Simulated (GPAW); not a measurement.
# Quasiparticle gap of TlSe (GaSe-type monolayer) in GPAW

How does a plane-wave GW calculation on TlSe (GaSe-type monolayer) run from the first input to the gap?

Program: GPAW 26.7.0. Level of theory: LDA and many-body steps on it, plane waves. Results are calculated unless marked as measured.

## 1. Set-up

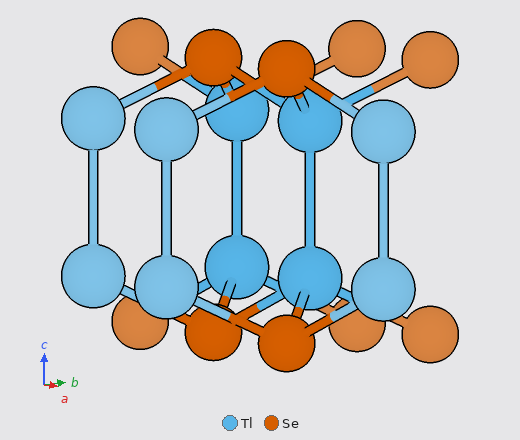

The starting structure, seen from the side, with the c axis up (thallium blue, selenium orange). 2×1×1 cells are drawn. Some periodic images of atoms are drawn too.

The cell holds 4 atoms: 2 Tl and 2 Se. Its edges and angles: a = 4.055 Å, b = 4.055 Å, c = 16.100 Å, α = 90.0°, β = 90.0°, γ = 120.0°. Vacuum lies along c.

The start is a generated structure, not a measured one. Spin-orbit coupling is left out unless a step names it.

## 2. Relaxation

This step: GPAW 26.7.0; DFT, LDA, plane waves, PAW.

Gaps follow bond lengths, so the structure is brought to rest first.

Input file run.py:

```python
import json
import numpy as np
from gpaw.mpi import world
from ase import Atoms
from ase.constraints import FixSymmetry
from ase.filters import FrechetCellFilter
from ase.optimize import BFGS
from gpaw import GPAW, PW, FermiDirac

atoms = Atoms(['Tl', 'Tl', 'Se', 'Se'],
    cell=[[4.0547540000, 0.0000000000, 0.0000000000],
      [-2.0273770000, 3.5115199701, 0.0000000000],
      [0.0000000000, 0.0000000000, 16.1000000000]],
    scaled_positions=[[0.3333333333, 0.6666666667, 0.5900621118],
      [0.3333333333, 0.6666666667, 0.4099378882],
      [0.6666666667, 0.3333333333, 0.6570090683],
      [0.6666666667, 0.3333333333, 0.3429909317]],
    pbc=(True, True, False))
atoms.set_constraint(FixSymmetry(atoms))
atoms.calc = GPAW(mode=PW(550),
    xc='LDA',
    kpts={'size': (9, 9, 1), 'gamma': True},
    occupations=FermiDirac(0.02),
    convergence={'density': 1e-5},
    txt='relax.txt')
steps = []
opt = BFGS(FrechetCellFilter(atoms, mask=[1, 1, 0, 0, 0, 1]), logfile='bfgs.log')
opt.attach(lambda: steps.append([atoms.get_potential_energy(), atoms.cell[:], atoms.positions.copy(), atoms.get_forces()]))
converged = opt.run(fmax=0.03, steps=50)
res = {'converged': bool(converged), 'steps': steps, 'cell': atoms.cell[:], 'frac': atoms.get_scaled_positions()}

if world.rank == 0:
    with open('result.json', 'w') as f:
        json.dump(res, f, default=lambda x: x.tolist())
```

Command:

```sh
mpirun -n 8 gpaw python run.py
```

Numbers of over 12 decimals in the logs are rounded to 6 here.

Log:

```text
Step     Time          Energy          fmax
BFGS:    0       -14.926556        1.730895
BFGS:    1       -15.068970        1.246984
BFGS:    2       -15.222534        0.194780
[...]
BFGS:   11       -15.249612        0.030240
BFGS:   12       -15.249663        0.005019
```

Wall time 2.4 min (8 MPI ranks of Arm Neoverse N1, shared host); peak memory 2.1 GiB; 19 min of CPU time.

Step by step:

```tsv
step	energy less that of the first step (eV)	largest force (eV/Å)
1	0.0000	1.7309
2	-0.1425	1.2470
3	-0.2960	0.1948
4	-0.2981	0.2091
5	-0.3091	0.2017
6	-0.3158	0.1585
7	-0.3185	0.1152
8	-0.3193	0.0658
9	-0.3205	0.0449
10	-0.3217	0.0610
11	-0.3227	0.0724
12	-0.3231	0.0302
13	-0.3232	0.0050
```

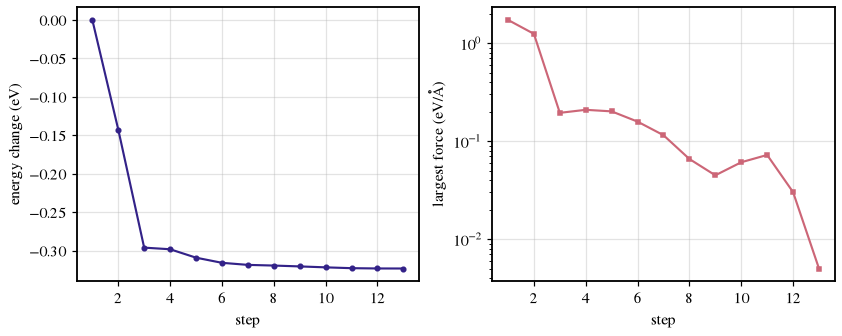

Energy and largest force along the relaxation.

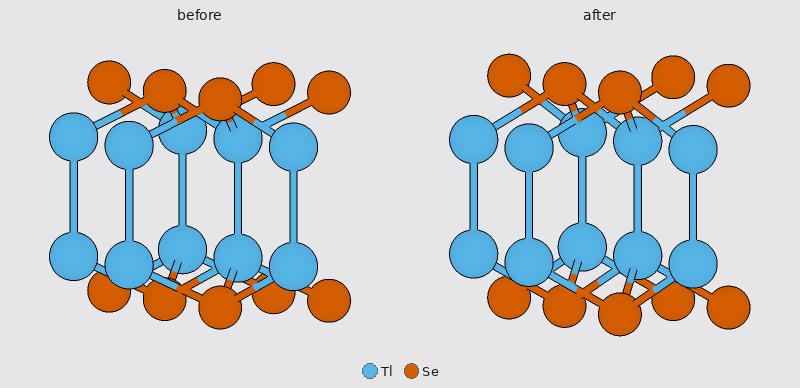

The structure before and after the relaxation, drawn at the same scale.

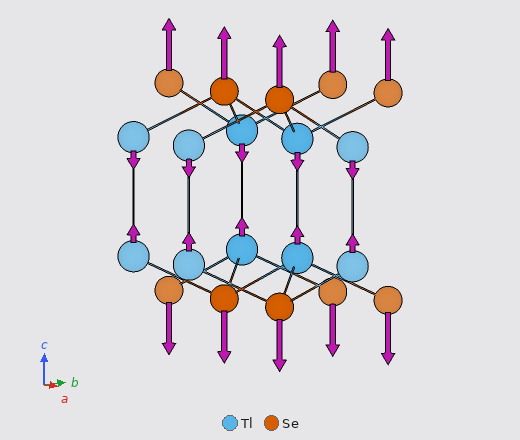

Displacements in the relaxation, exaggerated; the longest in the cell stands for 0.17 Å. 2×1×1 cells are drawn. Some periodic images of atoms are drawn too.

The atoms that moved most (Å):

```tsv
atom	dx	dy	dz	length
Se4	0.000	0.000	-0.166	0.166
Se3	0.000	0.000	0.166	0.166
Tl2	0.000	0.000	0.061	0.061
Tl1	0.000	0.000	-0.061	0.061
```

Final coordinates:

```xyz
4
Lattice="4.0468 0.0000 0.0000 -2.0234 3.5046 0.0000 0.0000 0.0000 16.1000" Properties=species:S:1:pos:R:3
Tl    0.0000    2.3364    9.4386
Tl    0.0000    2.3364    6.6614
Se    2.0234    1.1682   10.7440
Se    2.0234    1.1682    5.3560
```

## 3. Ground state

The ground-state density comes first.

Input file run.py:

```python
import json
import numpy as np
from gpaw.mpi import world
from ase import Atoms
from gpaw import GPAW, PW, FermiDirac

atoms = Atoms(['Tl', 'Tl', 'Se', 'Se'],
    cell=[[4.0467537578, 0.0000000000, 0.0000000000],
      [-2.0233768789, 3.5045915572, 0.0000000000],
      [0.0000000000, 0.0000000000, 16.1000000000]],
    scaled_positions=[[0.3333333333, 0.6666666667, 0.5862507802],
      [0.3333333333, 0.6666666667, 0.4137492198],
      [0.6666666667, 0.3333333333, 0.6673265184],
      [0.6666666667, 0.3333333333, 0.3326734816]],
    pbc=(True, True, False))
calc = GPAW(mode=PW(450),
    xc='LDA',
    kpts={'size': (9, 9, 1), 'gamma': True},
    occupations=FermiDirac(0.001),
    nbands=-8,
    convergence={'density': 1e-6, 'bands': -3},
    maxiter=100,
    txt='gs.txt')
atoms.calc = calc
res = {'energy': atoms.get_potential_energy()}
kpts = calc.get_ibz_k_points()
res['kpts'] = kpts
res['eigenvalues'] = [calc.get_eigenvalues(kpt=k) for k in range(len(kpts))]
res['n_electrons'] = calc.get_number_of_electrons()
calc.write('gs.gpw')

if world.rank == 0:
    with open('result.json', 'w') as f:
        json.dump(res, f, default=lambda x: x.tolist())
```

Command:

```sh
mpirun -n 8 gpaw python run.py
```

Log:

```text
__  _  _
 | _ |_)|_||  |
 |__||  | ||/\| - 26.7.0

Input parameters:
  mode=PW(ecut=450.000000),
  convergence={'density': 1e-06, 'bands': -3},
  kpts=MonkhorstPack(size=(9, 9, 1), gamma=True),
  maxiter=100,
  nbands=-8,
  occupations=Occupations(name='fermi-dirac', width=0.001, fixmagmom=False),
  xc=XC(name='LDA')
  [... matrices ...]
Diagonalizing LCAO Hamiltonian
Converting LCAO to pw mode

            Se
        Tl

        Tl

            Se

Atoms  # Å, Bohr magnetons
|   | symbol |         x |        y |         z |    initial magnetic moments |
| 0 |     Tl | -0.000000 | 2.336394 |  9.438638 | ( 0.0000,  0.0000,  0.0000) |
| 1 |     Tl | -0.000000 | 2.336394 |  6.661362 | ( 0.0000,  0.0000,  0.0000) |
| 2 |     Se |  2.023377 | 1.168197 | 10.743957 | ( 0.0000,  0.0000,  0.0000) |
| 3 |     Se |  2.023377 | 1.168197 |  5.356043 | ( 0.0000,  0.0000,  0.0000) |

Unit cell  # Å
| periodic |         x |        y |         z |   lengths |     angles |
|      yes |  4.046754 | 0.000000 |  0.000000 |  4.046754 |  90.000000 |
|      yes | -2.023377 | 3.504592 |  0.000000 |  4.046754 |  90.000000 |
|       no |  0.000000 | 0.000000 | 16.100000 | 16.100000 | 120.000000 |

Number of symmetries: 12
Symmetry operations  # r_c * U_cc + t_c -> r_c
|    | kind |            matrix            |
|  0 |  σ   |  1, 1, 0,  0,-1, 0,  0, 0, 1 |
|  1 |  C2  |  1, 1, 0,  0,-1, 0,  0, 0,-1 |
|  2 |  E   |  1, 0, 0,  0, 1, 0,  0, 0, 1 |
|  3 |  σ   |  1, 0, 0,  0, 1, 0,  0, 0,-1 |
|  4 |  C3  |  0, 1, 0, -1,-1, 0,  0, 0, 1 |
|  5 |  S3  |  0, 1, 0, -1,-1, 0,  0, 0,-1 |
|  6 |  σ   |  0,-1, 0, -1, 0, 0,  0, 0, 1 |
|  7 |  C2  |  0,-1, 0, -1, 0, 0,  0, 0,-1 |
|  8 |  σ   | -1, 0, 0,  1, 1, 0,  0, 0, 1 |
|  9 |  C2  | -1, 0, 0,  1, 1, 0,  0, 0,-1 |
| 10 |  C3  | -1,-1, 0,  1, 0, 0,  0, 0, 1 |
| 11 |  S3  | -1,-1, 0,  1, 0, 0,  0, 0,-1 |

BZ-sampling:
  Number of BZ points: 81
  Number of IBZ points: 12

  Monkhorst-Pack size: [9, 9, 1]
  Monkhorst-Pack shift: [0, 0, 0]

K-points  # in reciprocal-cell coordinates
|     |                                coordinates |     weight |
|   0 | (  0.00000000,   0.00000000,   0.00000000) | 0.01234568 |
|   1 | (  0.11111111,   0.00000000,   0.00000000) | 0.07407407 |
|   2 | (  0.22222222,  -0.11111111,   0.00000000) | 0.07407407 |
|   3 | (  0.22222222,   0.00000000,   0.00000000) | 0.07407407 |
|   4 | (  0.33333333,  -0.11111111,   0.00000000) | 0.14814815 |
|   5 | (  0.33333333,   0.00000000,   0.00000000) | 0.07407407 |
|   6 | (  0.33333333,   0.33333333,   0.00000000) | 0.02469136 |
|   7 | (  0.44444444,  -0.22222222,   0.00000000) | 0.07407407 |
|   8 | (  0.44444444,  -0.11111111,   0.00000000) | 0.14814815 |
|   9 | (  0.44444444,   0.00000000,   0.00000000) | 0.07407407 |
| ... |                                            |            |
|  11 | (  0.44444444,   0.44444444,   0.00000000) | 0.07407407 |

Plane wave coefficients: 4967
Cutoff: 450.000000 eV

Spin-components: 1 (collinear spins)
Bands:           27
Projectors:      22
Spin-degeneracy: 2
Datatype:        complex128

  Storage: CPU
  Wave functions: 25_386_048 bytes (3_173_256 per core)
  Projectors: 22_565_376 bytes (2_820_672 per core)
  [... matrices ...]
Parallelization:
  kpt:    4
  domain: 2
  band:   1

Density:
  Valence electrons: 38.0
  Components: 1
  Grid points: [20 20 80]
  Charge: 0.0  # |e|

Potential:
  Grid points: [20 20 80]

species:
  Tl:
    name:    Thallium
    Z:       81.0
    valence: 13
    core:    68
    charge:  0.0  # [|e|]
    compensation charges:
      type: gauss
      rc: 0.38  # [Å]
      lmax: 2
    cutoffs:
      filter: 2.11  # [Å]
      core: 2.55  # [Å]
    projectors
    | kind |    occ | energy [eV] | rcut [Å] |
    |   6s |  2.000 |      -9.777 |    1.212 |
    |   6p |  1.000 |      -2.584 |    1.270 |
    |   5d | 10.000 |     -15.654 |    1.191 |
    |    s |        |      17.435 |    1.212 |
    |    p |        |      24.627 |    1.270 |
    |    d |        |      11.557 |    1.191 |

    Using partial waves for Tl as LCAO basis

  Se:
    name:    Selenium
    Z:       34.0
    valence: 6
    core:    28
    charge:  0.0  # [|e|]
    compensation charges:
      type: gauss
      rc: 0.27  # [Å]
      lmax: 2
    cutoffs:
      filter: 1.77  # [Å]
      core: 2.67  # [Å]
    projectors
    | kind |    occ | energy [eV] | rcut [Å] |
    |   4s |  2.000 |     -17.472 |    0.847 |
    |   4p |  4.000 |      -6.656 |    1.005 |
    |    s |        |       9.739 |    0.847 |
    |    p |        |      20.555 |    1.005 |
    |    d |        |       0.000 |    0.847 |

    Using partial waves for Se as LCAO basis

Reference energy: -1231530.022317  # eV

eigensolver:
  PPCG
  Converge bands: -3
  niter=2

density mixing:
  MSR1-Mixer
  Pratt-step length: 0.05
  Maximum mixing coefficient: 0.75
  Old densities: 10
  SVD Regularization: 0.005
  Good broyden scale: 1.0
  Trust region scale: 1.0
  Backstep threshold: 4.0
  History deletion threshold: 6.0
  Fourier metric: weight=20.0, sigma=0.015

occupation numbers:
  Fermi-Dirac:
    width: 0.0010  # eV

poisson solver:
  ecut: 3600.000000  # eV

xc functional:
  name: None

Initialization done in: 1.378 s

convergence criteria:
- Maximum integral of absolute [dens]ity change: 1e-06 electrons / valence electron
- Maximum [total energy] change in last 3 cyles: 0.0005 eV / valence electron
- Maximum integral of absolute [eigenst]ate change: 4e-08 eV^2 / valence electron
maximum number of iterations: 100

SCF iterations
|iter     |     time |      energy | eigst |  dens |
|iter:   1|  |  -15.570792 | +0.40 |       |
|iter:   2|  |  -15.471445 | -1.16 | -1.28 |
|iter:   3|  |  -15.196903 | -1.47 | -1.33 |
|iter:   4|  |  -15.164457 | -2.04 | -1.69 |
|iter:   5|  |  -15.165519 | -2.94 | -2.12 |
|iter:   6|  |  -15.163127c| -3.15 | -2.41 |
|iter:   7|  |  -15.163158c| -4.68 | -3.29 |
|iter:   8|  |  -15.163165c| -5.58 | -3.83 |
|iter:   9|  |  -15.163165c| -6.48 | -4.41 |
|iter:  10|  |  -15.163166c| -7.20 | -4.92 |
|iter:  11|  |  -15.163166c| -7.57c| -5.37 |
|iter:  12|  |  -15.163166c| -7.99c| -5.71 |
|iter:  13|  |  -15.163166c| -8.25c| -6.31c|

Converged in 13 steps
SCF loop duration: 7.213 s (0.555 s/step)
Energy contributions relative to reference atoms: (reference = -1231530.022317)
  [... matrices ...]
Energy contributions:
  Kinetic:          24.969872
  Coulomb:         -22.792025
  Zero:              0.054593
  External:          0.000000
  Xc:              -17.395606
  Entropy:          -0.000000
  Spinorbit:         0.000000
  ----------------------------
  Free energy:     -15.163166
  Extrapolated:    -15.163166

dipole moment: (-1.627083, 0.939436, 0.000135)  # |e|*Ang

Fermi level: -0.415
Eigenvalues  # (at kpt = [0.000, 0.000, 0.000])
| band index |      eig [eV] | occ [0-2] |
|          0 |       -13.662 |     2.000 |
|        ... |               |           |
|         11 |       -11.090 |     2.000 |
|         12 |        -7.090 |     2.000 |
|         13 |        -4.517 |     2.000 |
|         14 |        -1.158 |     2.000 |
|         15 |        -1.158 |     2.000 |
|         16 |        -1.042 |     2.000 |
|         17 |        -1.042 |     2.000 |
|         18 |        -0.909 |     2.000 |
|         19 |         0.038 |     0.000 |
|         20 |         1.587 |     0.000 |
|         21 |         4.313 |     0.000 |
|         22 |         4.313 |     0.000 |
|         23 |         4.760 |     0.000 |
|         24 |         5.281 |     0.000 |
|         25 |         5.716 |     0.000 |
|         26 |         5.716 |     0.000 |

Gap: 0.874 eV
Transition (v -> c):
  (s=0, k=1, n=18, [0.11, 0.00, 0.00]) -> (s=0, k=0, n=19, [0.00, 0.00, 0.00])
Direct/indirect transitions are different
Direct gap: 0.947 eV
Transition at: (s=0, k=0, n=18, [0.00, 0.00, 0.00])
vacuum-level: 5.331  # V
# Writing to gs.gpw (mode='')
  [... matrices ...]
```

Wall time 11 s (8 MPI ranks); peak memory 1.4 GiB; 88 s of CPU time.

Numbers from this step:

```yaml
total_energy: -15.16 eV
gap: 0.8740 eV
k_of_the_valence_top: 0.1111, 0, 0
k_of_the_conduction_bottom: 0, 0, 0
least_direct_gap: 0.9474 eV
```

The gap is indirect, with the least direct gap 0.07 eV higher.

## 4. Empty states on the mesh, 6×6×1 mesh, 250 bands

The sums over transitions need many empty states on a uniform mesh; this step solves for them.

Input file run.py:

```python
import json
import numpy as np
from gpaw.mpi import world
from gpaw import GPAW

calc = GPAW('gs.gpw').fixed_density(kpts={'size': (6, 6, 1), 'gamma': True},
    nbands=291,
    convergence={'bands': 250},
    txt='nscf.txt')
calc.write('full.gpw', mode='all')
res = {}
kpts = calc.get_ibz_k_points()
res['kpts'] = kpts
res['eigenvalues'] = [calc.get_eigenvalues(kpt=k) for k in range(len(kpts))]
res['n_electrons'] = calc.get_number_of_electrons()

if world.rank == 0:
    with open('result.json', 'w') as f:
        json.dump(res, f, default=lambda x: x.tolist())
```

Command:

```sh
mpirun -n 8 gpaw python run.py
```

Log:

```text
Diagonalizing LCAO Hamiltonian
Converting LCAO to pw mode
convergence criteria:
- Maximum integral of absolute [eigenst]ate change: 4e-08 eV^2 / valence electron
maximum number of iterations: 100

SCF iterations
|iter     |     time |      energy | eigst |  dens |
|iter:   1|  |             | +4.24 |       |
|iter:   2|  |             | +3.05 |       |
|iter:   3|  |             | +1.95 |       |
[...]
|iter:  18|  |             | -7.01 |       |
|iter:  19|  |             | -7.25 |       |
|iter:  20|  |             | -7.55c|       |
SCF steps: 20
  __  _  _
 | _ |_)|_||  |
 |__||  | ||/\| - 26.7.0

Input parameters:
  mode=PW(ecut=450.000000),
  convergence={'bands': 250},
  gpts=array([20, 20, 80]),
  kpts=MonkhorstPack(size=(6, 6, 1), gamma=True),
  maxiter=100,
  nbands=291,
  occupations=Occupations(name='fermi-dirac', width=0.001, fixmagmom=False),
  parallel={},
  xc=XC(name='LDA')
# Writing to full.gpw (mode='all')
  [... matrices ...]

timing:  # [seconds]
  Total: 0.207  # ━━━━━━━━━━━━━━━━━━━━━━━━━━━━━━━━━━━━━━━━━━━━━━━━━━━━━━━━━━━
```

The job ended after 2 min (8 MPI ranks; peak memory 1.8 GiB).

Numbers from this step:

- gap: 0.8763 eV
- k of the valence top: 0.1667, 0, 0
- k of the conduction bottom: 0, 0, 0
- least direct gap: 0.9474 eV
- k points computed: 7
- lowest point of the top converged band, above the valence top: 56.0221 eV

On this mesh the gap is 0.876 eV.

(Part 1 of 2 ends here.)

[Paths, hosts, dates, memory and timing lines, banners, echoed tables and standing remarks are left out of the program output.]

[Logs are printed without paths, hosts, clocks, repeated set-up lines and the standing remarks that a program may print on its own settings, such as how far it seeks lower states.]

[Runs of the session that timed out or met a known fault of the program may be left out.]

[Hosts, paths, dates, database ids (printed as entryN), source tags and the programs' standing remarks are cut or masked in the printed files.]
